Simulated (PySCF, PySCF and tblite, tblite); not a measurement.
# C₃H₇ClO₂Si₂: a path driven as rotation about a bond, and NMR exchange, part 2 of 2

PySCF and tblite. Atoms count from 0.

## 7. Shieldings, saddle of leg 1: PBE0/pcSseg-1 in methanol

Job settings and geometry (Å):

```
{"job": {"kind": "nmr", "xc": "PBE0", "basis": "pcSseg-1", "solvent": "methanol", "pop": false}, "charge": 0, "multiplicity": 1}
O      1.500492    -1.837173     0.109124
C      1.342874    -0.654539     0.332446
Si     2.779298     0.453217     0.974241
C      0.028791    -0.010010     0.151436
Cl    -0.151003     1.490981     0.973494
C     -1.006877    -0.440403    -0.586483
O     -0.863757    -1.551794    -1.376490
Si    -2.632993     0.541687    -0.719644
H      3.991153    -0.343760     0.818341
H      2.514217     0.752464     2.380418
H      2.817349     1.669935     0.165435
H     -1.274092    -2.321709    -0.971989
H     -3.498965    -0.256706    -1.586763
H     -2.352347     1.855119    -1.290275
H     -3.194142     0.652690     0.626711
```

What it wrote:

```text
coarse grid: 14648 points
cycle   1  E = -1307.1229339352  dE =  1.055e+00  |g| = 8.940e-01  |ddm| = 3.792e+00
cycle   2  E = -1306.6629893136  dE =  4.599e-01  |g| = 1.763e+00  |ddm| = 2.950e+00
cycle   3  E = -1307.2675794168  dE = -6.046e-01  |g| = 1.758e-01  |ddm| = 2.307e+00
cycle   4  E = -1307.2721504535  dE = -4.571e-03  |g| = 9.681e-02  |ddm| = 2.165e-01
cycle   5  E = -1307.2737557126  dE = -1.605e-03  |g| = 1.508e-02  |ddm| = 8.267e-02
cycle   6  E = -1307.2738009632  dE = -4.525e-05  |g| = 4.827e-03  |ddm| = 1.987e-02
cycle   7  E = -1307.2738058822  dE = -4.919e-06  |g| = 1.767e-03  |ddm| = 6.012e-03
final grid: 129248 points
cycle   8  E = -1307.3389813411  dE = -8.108e-06  |g| = 1.296e-02  |ddm| = 2.320e-02
cycle   9  E = -1307.3388963325  dE =  8.501e-05  |g| = 2.474e-02  |ddm| = 3.368e-02
cycle  10  E = -1307.3390122926  dE = -1.160e-04  |g| = 1.902e-03  |ddm| = 2.317e-02
cycle  11  E = -1307.3390129144  dE = -6.218e-07  |g| = 4.809e-04  |ddm| = 1.777e-03
cycle  12  E = -1307.3390129560  dE = -4.157e-08  |g| = 7.523e-05  |ddm| = 4.169e-04
cycle  13  E = -1307.3390129570  dE = -1.007e-09  |g| = 4.421e-05  |ddm| = 1.216e-04
cycle  14  E = -1307.3390129574  dE = -4.616e-10  |g| = 1.159e-05  |ddm| = 5.263e-05
converged SCF energy = -1307.3390129574

GIAO shielding tensors (ppm)
atom      isotropic    diamagn.    paramagn.     s11        s22        s33       span
  0 O     -462.762     401.637    -864.399  -1311.480   -427.135    350.328   1661.807
  1 C      -43.935     243.177    -287.111   -148.066    -61.510     77.771    225.837
  2 Si     428.324     879.148    -450.824    384.041    444.114    456.817     72.776
  3 C       36.793     264.715    -227.922    -82.524     90.143    102.761    185.285
  4 Cl     759.661    1150.752    -391.091    650.311    695.219    933.453    283.142
  5 C       11.615     247.888    -236.274    -67.524      8.271     94.096    161.620
  6 O      213.742     391.106    -177.364    104.494    202.261    334.470    229.975
  7 Si     423.720     879.953    -456.234    388.584    423.912    458.663     70.079
  8 H       28.015      28.173      -0.158     24.635     26.152     33.257      8.622
  9 H       27.138      28.710      -1.572     23.266     27.463     30.686      7.420
 10 H       27.106      28.724      -1.618     23.223     27.909     30.185      6.963
 11 H       28.472      31.425      -2.953     21.626     24.390     39.400     17.774
 12 H       27.652      28.393      -0.741     24.171     26.118     32.665      8.494
 13 H       27.262      28.792      -1.530     23.557     26.791     31.439      7.882
 14 H       27.346      29.079      -1.733     23.720     26.786     31.531      7.811
```

It took 34 s on 1 thread of INTEL XEON PLATINUM 8581C at 2.10GHz, shared host; peak memory 1.1 GiB.

Key values: HOMO -7.08 eV, LUMO -2.33 eV; dipole 2.81 D.

Orbitals, density, ELF and potential are computed afterwards from the orbital file.

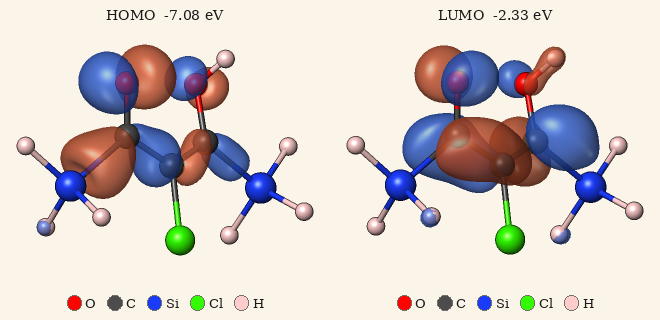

Frontier orbitals at PBE0/pcSseg-1; each surface holds 70 % of the orbital's density, blue and red mark the sign.

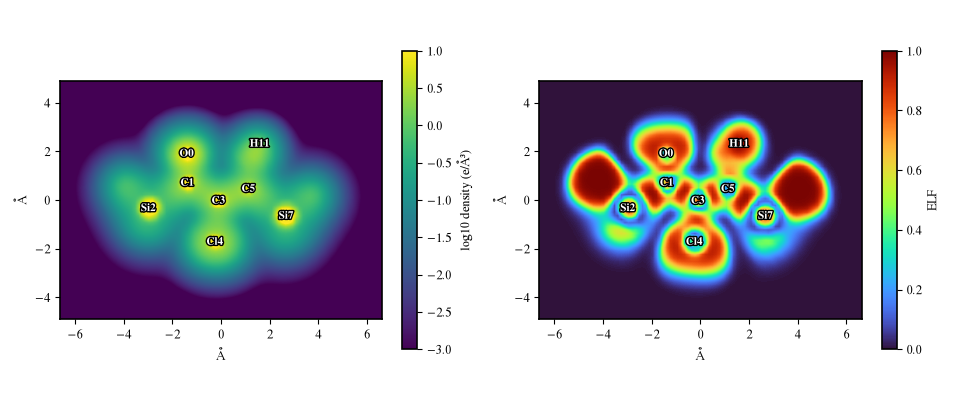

Density (left) and ELF (right) in a plane through or near 8 of the atoms.

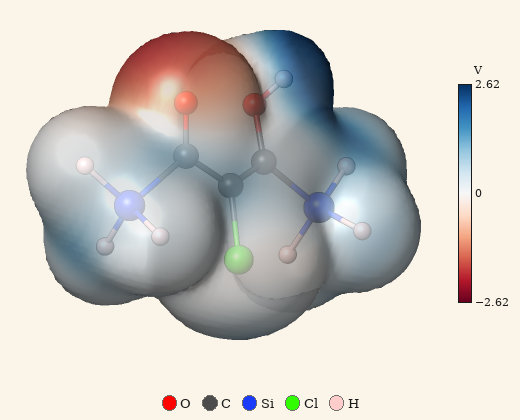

Electrostatic potential on the surface of density 0.002 e/bohr³; red is low, blue high. It runs from -1.79 V near O0 to 2.62 V near H11.

## 8. Shieldings, end: PBE0/pcSseg-1 in methanol

Job settings and geometry (Å):

```
{"job": {"kind": "nmr", "xc": "PBE0", "basis": "pcSseg-1", "solvent": "methanol", "pop": false}, "charge": 0, "multiplicity": 1}
O      1.689577    -1.722001    -0.352584
C      1.437214    -0.600951     0.047479
Si     2.777240     0.470772     0.916135
C      0.109392    -0.013571    -0.113814
Cl    -0.076849     1.580668     0.522862
C     -0.988390    -0.543410    -0.696914
O     -0.935923    -1.778817    -1.218472
Si    -2.586676     0.487948    -0.762106
H      3.988377    -0.341284     0.935272
H      2.317673     0.779680     2.269813
H      2.965664     1.695269     0.138653
H     -1.786585    -2.028389    -1.601331
H     -3.538323    -0.394660    -1.459611
H     -2.346376     1.694246    -1.543328
H     -3.040198     0.752057     0.597224
```

What it wrote:

```text
coarse grid: 14648 points
cycle   1  E = -1307.1374510300  dE =  1.092e+00  |g| = 8.785e-01  |ddm| = 3.818e+00
cycle   2  E = -1306.6613250357  dE =  4.761e-01  |g| = 1.769e+00  |ddm| = 3.233e+00
cycle   3  E = -1307.2791180621  dE = -6.178e-01  |g| = 1.629e-01  |ddm| = 2.557e+00
cycle   4  E = -1307.2829391771  dE = -3.821e-03  |g| = 9.884e-02  |ddm| = 2.237e-01
cycle   5  E = -1307.2846798520  dE = -1.741e-03  |g| = 1.755e-02  |ddm| = 8.176e-02
cycle   6  E = -1307.2847397426  dE = -5.989e-05  |g| = 5.277e-03  |ddm| = 2.053e-02
cycle   7  E = -1307.2847450147  dE = -5.272e-06  |g| = 2.028e-03  |ddm| = 7.149e-03
final grid: 129248 points
cycle   8  E = -1307.3493855871  dE = -3.033e-06  |g| = 1.384e-02  |ddm| = 2.547e-02
cycle   9  E = -1307.3492808243  dE =  1.048e-04  |g| = 2.701e-02  |ddm| = 3.847e-02
cycle  10  E = -1307.3494216442  dE = -1.408e-04  |g| = 1.595e-03  |ddm| = 2.662e-02
cycle  11  E = -1307.3494220576  dE = -4.135e-07  |g| = 5.580e-04  |ddm| = 1.687e-03
cycle  12  E = -1307.3494221096  dE = -5.199e-08  |g| = 9.491e-05  |ddm| = 4.861e-04
cycle  13  E = -1307.3494221113  dE = -1.668e-09  |g| = 4.217e-05  |ddm| = 1.246e-04
cycle  14  E = -1307.3494221117  dE = -3.847e-10  |g| = 1.293e-05  |ddm| = 5.240e-05
converged SCF energy = -1307.3494221117

GIAO shielding tensors (ppm)
atom      isotropic    diamagn.    paramagn.     s11        s22        s33       span
  0 O     -420.799     401.446    -822.245  -1223.656   -389.782    351.041   1574.698
  1 C      -38.434     242.150    -280.584   -129.472    -64.533     78.704    208.176
  2 Si     428.971     879.164    -450.194    381.043    444.108    461.761     80.718
  3 C       52.514     263.645    -211.131    -55.883     96.083    117.342    173.225
  4 Cl     771.182    1151.049    -379.867    637.874    723.087    952.585    314.711
  5 C       14.211     250.401    -236.189    -51.454     -8.748    102.836    154.290
  6 O      147.344     389.807    -242.463    -11.125    184.548    268.609    279.734
  7 Si     420.448     880.146    -459.699    386.371    417.712    457.260     70.889
  8 H       28.056      28.251      -0.195     24.623     26.178     33.366      8.743
  9 H       27.156      28.823      -1.667     23.220     27.740     30.508      7.287
 10 H       27.157      28.816      -1.660     23.226     27.761     30.484      7.258
 11 H       24.650      30.078      -5.428     17.885     23.878     32.188     14.303
 12 H       27.624      28.692      -1.069     24.148     26.031     32.692      8.544
 13 H       27.174      28.952      -1.779     23.335     26.742     31.444      8.109
 14 H       27.175      28.997      -1.822     23.352     26.702     31.471      8.119
```

Wall time 28 s (1 thread of INTEL XEON PLATINUM 8581C at 2.10GHz, shared host); peak memory 1 GiB.

In short: HOMO -7.03 eV, LUMO -2.12 eV; dipole 5.03 D.

## 9. Kinetics and line shapes

Job settings and geometry (Å):

```
{"job": {"smiles": "O=C([SiH3])C(Cl)=C(O)[SiH3]", "charge": 0, "mult": 1, "motion": "rotation", "what": "enol ether", "atoms": [5, 6], "drives": [{"terms": [["t", [3, 5, 6, 11], 0.5], ["t", [7, 5, 6, 11], 0.5]], "by": 180, "n": 12}], "study": "path", "level": {"kind": "nmr", "xc": "PBE0", "basis": "pcSseg-1", "solvent": "methanol"}, "fields": [60, 400, 600], "first": 0, "seed": 368, "kind": "path"}, "charge": 0, "multiplicity": 1}
O      1.388075    -1.721840    -0.438334
C      1.266001    -0.577505     0.015485
Si     2.727716     0.313915     0.882651
C      0.006422     0.108381    -0.104041
Cl    -0.092920     1.702711     0.550819
C     -1.100652    -0.416557    -0.694992
O     -1.086569    -1.633791    -1.215849
Si    -2.750064     0.528752    -0.829978
H      3.845097    -0.623367     0.846744
H      2.310250     0.614205     2.250680
H      3.011653     1.531403     0.125642
H     -0.179504    -2.026817    -1.086953
H     -3.662132    -0.379214    -1.516921
H     -2.496455     1.748003    -1.595513
H     -3.191332     0.839711     0.528503
```

What it wrote:

```text
stationary points (kcal/mol above the start)
  n  kind          group   xTB      DFT    lowest mode
  0  minimum      Cs       0.00     0.00      46.8
  1  saddle       C1      16.60    15.78    -523.8
  2  minimum      Cs      11.36     9.24      34.0

GFN2-xTB energies: T/K, barrier G, reaction G (kcal/mol), k forward, k back (1/s)
 150.00    15.72    11.48   7.92e-11    4.2e+06
 200.00    15.68    11.47   6.19e-05    2.1e+08
 250.00    15.64    11.45      0.223   2.26e+09
 298.15    15.60    11.42       45.5   1.07e+10
 350.00    15.57    11.39   2.77e+03   3.56e+10
 400.00    15.54    11.35   5.36e+04   8.49e+10
 500.00    15.51    11.26   3.46e+06    2.9e+11

PBE0/pcSseg-1 + D3(BJ), IEF-PCM methanol energies: T/K, barrier G, reaction G (kcal/mol), k forward, k back (1/s)
 150.00    14.90     9.35   1.21e-09   5.12e+04
 200.00    14.86     9.34   0.000478   7.69e+06
 250.00    14.82     9.32       1.14   1.61e+08
 298.15    14.79     9.29        179   1.16e+09
 350.00    14.76     9.26   8.89e+03   5.38e+09
 400.00    14.73     9.22   1.49e+05   1.63e+10
 500.00    14.70     9.14   7.83e+06   7.73e+10
```

Barriers by level (kcal/mol; entropies in cal/(mol K)). Zero-point and thermal terms come from xTB in every row. ΔG‡ leaves symmetry out; the rate counts equivalent paths (a factor of 2); effective ΔG‡, where given, is the barrier that would give that rate by Eyring's equation alone:

| level | ΔE‡ | with zero-point | ΔH‡ | ΔS‡ | ΔG‡ (298 K) | ΔE of reaction | k at 298 K (1/s) | effective ΔG‡ |
| --- | --- | --- | --- | --- | --- | --- | --- | --- |
| GFN2-xTB | 16.60 | 15.81 | 15.92 | 1.1 | 15.60 | 11.36 | 46 | 15.19 |
| PBE0/pcSseg-1 + D3(BJ), IEF-PCM methanol | 15.78 | 15.00 | 15.11 | 1.1 | 14.79 | 9.24 | 1.8e+02 | 14.38 |

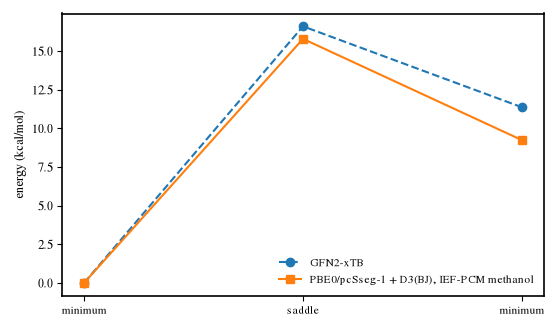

The xTB stationary points, at both levels.

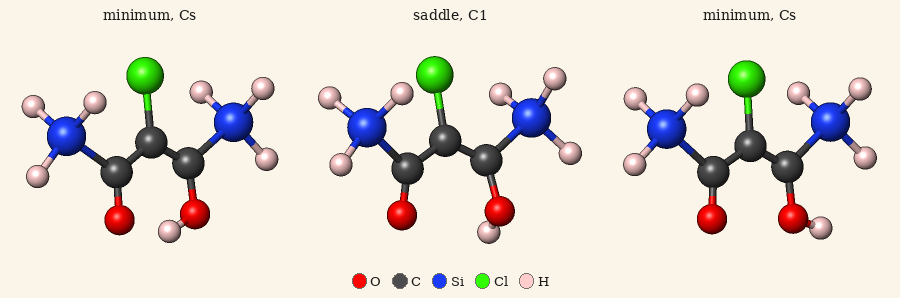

The stationary points in order.

Sites that the driver pairs across this motion, and where their lines would merge (no couplings; faster rotations or exchange between molecules can average them sooner):

| nucleus | sites: shielding (ppm) | proton frequency (MHz) | spread (Hz) | coalescence (K) | lines at 298 K |
| --- | --- | --- | --- | --- | --- |
| ¹⁷O | O0: -274.3; O0 (end): -420.8 | 600 | 11921 | not given | – |
| ¹H | H11: 17.97; H11 (end): 24.65 | 600 | 4010 | not given | – |
| ¹³C | C5: -0.5; C5 (end): 14.2 | 600 | 2226 | not given | – |
| ¹³C | C1: -45.4; C1 (end): -38.4 | 600 | 1051 | not given | – |
| ²⁹Si | Si7: 423.6; Si7 (end): 420.4 | 600 | 380 | not given | – |
| ²⁹Si | Si2: 426.6; Si2 (end): 429.0 | 600 | 278 | not given | – |
| ¹⁷O | O6: 148.0; O6 (end): 147.3 | 600 | 53 | not given | – |
| ¹H | H12, H13, H14: 27.40; H12, H13, H14 (end): 27.32 | 600 | 44 | not given | – |

A dash: the driver gave no coalescence for this row (it judged the minor form too scarce).

Rows that set an atom against itself at the end compare its shielding in the two forms.

Lines of quadrupolar nuclei are broad, so their coalescence could hardly be seen.

## 10. Summary of results

The summary covers parts 1 to 2.

| quantity | value |
| --- | --- |
| barrier (PBE0/pcSseg-1 + D3(BJ), IEF-PCM methanol) | ΔE‡ 15.8, ΔG‡(298 K) 14.8 kcal/mol |
| barrier (GFN2-xTB) | ΔE‡ 16.6 kcal/mol |
| rate at 298 K | 1.8e+02 s⁻¹ |
| end of the path | 9.2 kcal/mol from the start |

DFT puts the top 15.8 kcal/mol above the start (xTB: 16.6); the rate from the DFT barrier is 1.8e+02 s⁻¹ at 298 K. An error of 1.4 kcal/mol changes that rate tenfold.

Hardware used for the timed runs behind this: one thread of Intel Xeon Platinum 8581C. The machines were shared with other jobs.
